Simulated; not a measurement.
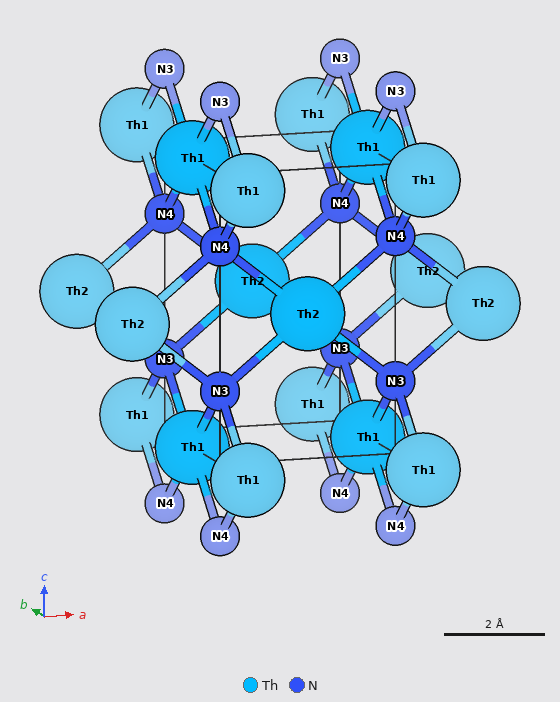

Fig. 1: The input geometry (ball-and-stick view of the cell of the calculation, seen slightly off an axis; neighbours outside the cell are drawn fainter; atoms are numbered from 1 in the order of the input). Near neighbours in the crystal (not all of them lie inside the picture): Th has 4 N at 2.37 Å; N has 4 Th at 2.37 Å.

**ThN: single-point calculation**

System: ThN (P4₂/mmc, 4 atoms in the cell).
Method: DFT, LDA, plane waves, PAW, no spin polarisation.

The structure was built on a prototype by a generator; it need not be a known phase. Figures and captions count atoms from 1; the log counts them from 0 in places.

Input file:
```yaml
crystal:
  lattice:
    - [3.6938818672, 0.0, 0.0]
    - [0.0, 3.6938818672, 0.0]
    - [0.0, 0.0, 5.9207873098]
  atoms:
    - { symbol: Th, position: [0.0, 0.5, 0.0] }
    - { symbol: Th, position: [0.5, 0.0, 0.5] }
    - { symbol: "N", position: [0.0, 0.0, 0.25] }
    - { symbol: "N", position: [0.0, 0.0, 0.75] }
basis:
  ecutwfc: 420
  ecutrho_ratio: 4
kpoints:
  mp_grid: { grid: [8, 8, 6] }
hamiltonian:
  xc: lda
scf:
  occupations: { method: gaussian, width: 0.05 }
  convergence: { dr2_threshold: 0.0001 }
  eigensolver: { kind: davidson }
output:
  forces: true
  stress: true
```

Run on 4 threads of Arm Neoverse N1, 16 GiB of memory available, shared host.

Launched with:
```bash
dft run input.yaml --threads 4 --pin off --max-ram 4096MiB --backend cpu --events-out ev --progress --plain --runs-dir out
```

The program's output:
```
Warning: scf.convergence.dr2_threshold = 1e-4 eV is looser than this run's default, which is 1e-7 eV or tighter. The error in the forces grows as the threshold's square root, so leave the key out unless less accurate forces are enough
Warning: output.stress: scf.convergence.dr2_threshold = 1e-4 eV is looser than the 4e-10 eV advised for a printed stress (1e-10 eV for each atom of the cell: 4). What an SCF threshold leaves in a stress goes as its square root, and in the free energy as the threshold itself, and one threshold admits the most on a small cell: of the crystals measured, under no hybrid functional and no lock of the moments, on runs that ended without the residual-converged pass, on stresses that held no estimate of that error, the worst erred by over 100 MPa in a component at 1e-7 eV an atom and by under 5 at 1e-10. Set scf.convergence.dr2_threshold to 4e-10 eV or tighter. The threshold is an SCF's pass mark: one that does not reach it within its budget of iterations ends unconverged, or closes short of it on a stop that the run arms, and scf.convergence.dr2_threshold's page says what that costs each kind of run
Engine: dft, aarch64-unknown-linux-gnu
Pseudopotentials: kind: paw
Pseudopotential: Th, paw, valence charge 12, recommended cutoff 420 eV (normal), Th.paw
Pseudopotential: N, paw, valence charge 5, recommended cutoff 420 eV (normal), N.paw
Functional definition: SPW92
  exchange = slater_x
  correlation = pw_c
Crystal: 4 atoms, lattice volume = 80.788 Å³
Basis set: ecut = 420 eV, 1571 PW (Γ)
Bands: 21, of which v1, the nominal top of the filled ones, is band 17 counted from 1 (16 counted from 0)
Symmetry: 16 space group operations
Space group: P42/mmc (ITA 131), of the structure as read, at distance tolerance 4.3e-5 Å
k-points: 60 of 384
Non-local potential: Th, projectors of the file, l = 0: 3, l = 1: 2, l = 2: 2, l = 3: 3
Non-local potential: N, projectors of the file, l = 0: 2, l = 1: 2, l = 2: 1
PAW form: soft (Blöchl's): semilocal exchange-correlation on the pseudo side does not see the compensation charge
PAW frozen core: Th, regenerated for the run's functional, and the local potential with it (the file was generated under x = pbe(κ = 0.804, μ = 0.2195149727645171), c = pbe(β = 0.06672455060314922))
PAW frozen core: N, regenerated for the run's functional, and the local potential with it (the file was generated under x = pbe(κ = 0.804, μ = 0.2195149727645171), c = pbe(β = 0.06672455060314922))
PAW one-centre angular grid: Th, 590 points (default); XC on 64 Gauss nodes
PAW one-centre angular grid: N, 110 points (default); XC on 64 Gauss nodes
Initial density: superposition of atomic densities (neutral atoms: chi_scale 0, normalization atom), corrected by the library's trained network
Initial wavefunctions: pseudopotential atomic-orbital guess
Functional: x = slater, c = lda
SCF iter   1: F=—  HF=-26498.041125 eV  |F-HF|=—  |Δ(HF+E_count)|=         —  Δρ=6.42e-3  dr2=1.85e-2  ethr=1.77e-3  ⟨swp⟩=6.4  Hψ=6769  notcnv=0
preconditioner: auto → none  [insulator: Δε(μ)=0.077 eV  Ē_g=11.260 eV  σ=0.050 eV  W_gap=0.59  n_scr=16 (ndim 8)  ℏωp=22.6 eV  f_vac=0.000  D(μ)=0.67/eV (n_scr^D=2)  ε∞_Penn≈5.0]
SCF iter   2: F=—  HF=-26498.043612 eV  |F-HF|=—  |Δ(HF+E_count)|=   2.49e-3  Δρ=3.15e-3  dr2=6.62e-3  ethr=5.43e-5  ⟨swp⟩=6.8  Hψ=4641  notcnv=0  defer=16
SCF iter   3: F=—  HF=-26498.043376 eV  |F-HF|=—  |Δ(HF+E_count)|=   2.37e-4  Δρ=2.62e-3  dr2=5.44e-3  ethr=1.95e-5  ⟨swp⟩=5.5  Hψ=3728  notcnv=0  defer=6
automatic band count: iteration 3 solves 20 bands in place of 21: the levels show a gap, and the empty bands left out lie too high to hold charge; the band table lists the bands solved (type scf.n_extra_bands for more)
iter 4 solved again at ethr=1.71e-7 eV; its pass at ethr=1.60e-5 eV (dr2=5.80e-5 eV) is discarded
SCF iter   4: F=—  HF=-26498.042452 eV  |F-HF|=—  |Δ(HF+E_count)|=   9.23e-4  Δρ=3.26e-4  dr2=5.20e-5  ethr=1.71e-7  ⟨swp⟩=5.6  Hψ=7574  notcnv=0
eigensolver tolerance schedule: the retry pair's looser diagonalisation over-reported the residual by 0.12 of it (diagonalisation noise at 0.12 of the residual, at the tolerance the schedule requests for it); recorded, not acted on — ethr = c·dr2/N_el stays at c = 1.0e-1
iter 5 did not close the SCF: its close was put off for the readings that it lacked (scf_convergence_deferred on its scf_iter line)
SCF iter   5: F=-26498.042442 eV  HF=-26498.042449 eV  |F-HF|=6.57e-6  |Δ(HF+E_count)|=   3.56e-6  Δρ=1.26e-4  dr2=1.00e-5  ethr=1.53e-7  ⟨swp⟩=3.5  Hψ=3220  notcnv=0
SCF iter   6: F=-26498.042445 eV  HF=-26498.042446 eV  |F-HF|=1.16e-6  |Δ(HF+E_count)|=   3.05e-6  Δρ=5.61e-5  dr2=1.73e-6  ethr=2.95e-8  ⟨swp⟩=3.1  Hψ=2676  notcnv=0
SCF 1 converged in 6 iterations: F = -26498.042445 eV  dr2 = 1.73e-6
  Residual-converged pass: ⟨swp⟩=3.0  Hψ=2555  notcnv=0  max |occ|·‖R‖ = 2.1e-4 eV (tolerance 2.1e-4 eV)  dr2=1.94e-6  dr2_onsite=1.23e-7  max |Δocc| = 8.8e-8
  greatest PAW one-centre occupation: 0.981 electrons in one spin orbital (limit 2), on the Th atom at site 1 (counted from 0), in its partial waves of l = 0
```

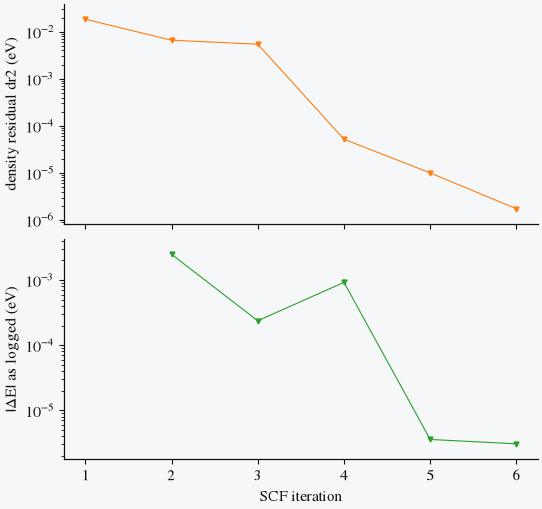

Fig. 2: Convergence of the self-consistent field: density residual dr2 and size of the energy change against the SCF iteration. The residual falls at every step.

```
SCF converged after 6 iterations
Free energy (F): -26498.042445 eV
Harris-Foulkes:  -26498.042446 eV  (|F-HF|=1.16e-6)
Internal energy: -26498.041607 eV  (E = F + TS)
E sigma→0 (E₀):  -26498.042026 eV
Entropy (-TS):   -0.000838 eV (-0.209 meV/atom)
Fermi energy:    13.368701 eV
--- Per-component energies (eV) ---
  E_band       = 9.350609
  E_kinetic    = 717.408272
  E_local      = -1180.773365  (includes V_loc(G=0)·N_el)
  E_nonlocal   = 419.489237
  E_hartree    = 351.650377
  E_xc         = -893.318304
  E_vxc        = -512.003840  (∫ρ·V_xc dr)
  E_paw        = -23616.596635  (= ΣΔE_a)
  E_vpaw       = -138.072419  (= ΣTr[D̂ρ^β])
  E_aug_tail   = 0.000176  (compensation charges beyond the density's cutoff)
  E_ewald      = -2296.543212
  E_core_change = 0.641846  (= ΣΔE_core)
  E_smearing   = -0.000838  (= −TS)
  E_closure    = 0.000000  (closes the sum)
  Σ components = -26498.042445   (vs F -26498.042445, Δ=0.00e0)
--- Forces (eV/Å), atoms counted from 1 ---
  atom   1  Th     0.00000000    -0.00000000     0.00000000
  atom   2  Th    -0.00000000    -0.00000000     0.00000000
  atom   3  N      0.00000000     0.00000000     0.00000000
  atom   4  N     -0.00000000     0.00000000     0.00000000
  max |Σ_I F_I| component: 2.78e-17 eV/Å
--- Stress (GPa, compression-positive) ---
       -0.082016      -0.000000      -0.000000
       -0.000000      -0.082016      -0.000000
       -0.000000      -0.000000      -0.016926
  P = ⅓ Tr σ = -0.0603 GPa (-0.603 kbar)
```

Key numbers:

| quantity | value |
| --- | --- |
| outcome | converged |
| space group (tolerance 0.01 Å) | P4₂/mmc (131) |
| electrons treated | 34 |
| free energy | −26498.0424 eV |
| Fermi energy | 13.369 eV |
| pressure | −0.06 GPa |
| largest force (length of the vector) | under 0.001 eV/Å |
| wall time | 3.5 s (CPU time 13 s) |
| peak memory | 0.38 GiB |

Notes:

Settings chosen away from the usual ones: scf.convergence.dr2_threshold = 0.0001, scf.eigensolver.kind = "davidson". These settings are looser than, or depart from, a standard set-up, so the numbers are not reference values for this system. The program warns: the SCF threshold is loose for the printed forces; the SCF threshold is looser than advised for the printed stress. Spin–orbit coupling is left out, which matters for Th.
